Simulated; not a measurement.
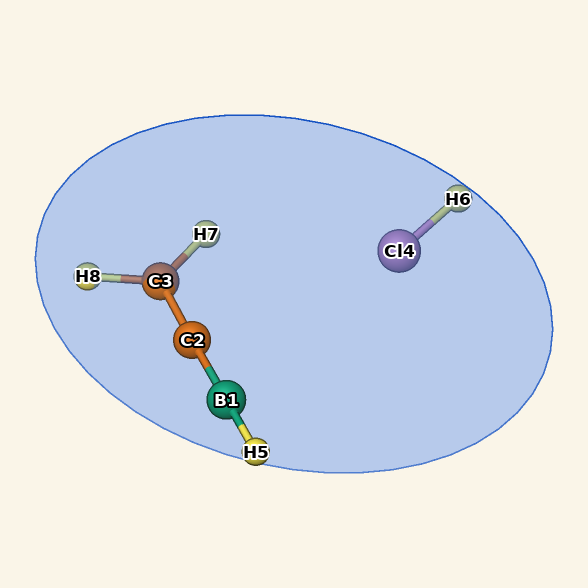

A disc through the centre of mass is drawn in. Atoms fade into the background with distance from the viewer. The computed structure is the end point of a PBE-D4/def2-SVP optimisation. No frequency run is at hand to confirm it as a minimum.

Is the plane of the disc a mirror plane of the structure?

No. The point group is Cs, with 1 mirror plane, and this plane isn't one of its mirror planes.

Timing: the run behind this (8 atoms in its input) took 16 s (wall time) on 2 threads of Intel Xeon 6975P-C. The host was shared with other jobs. The program was a development build.
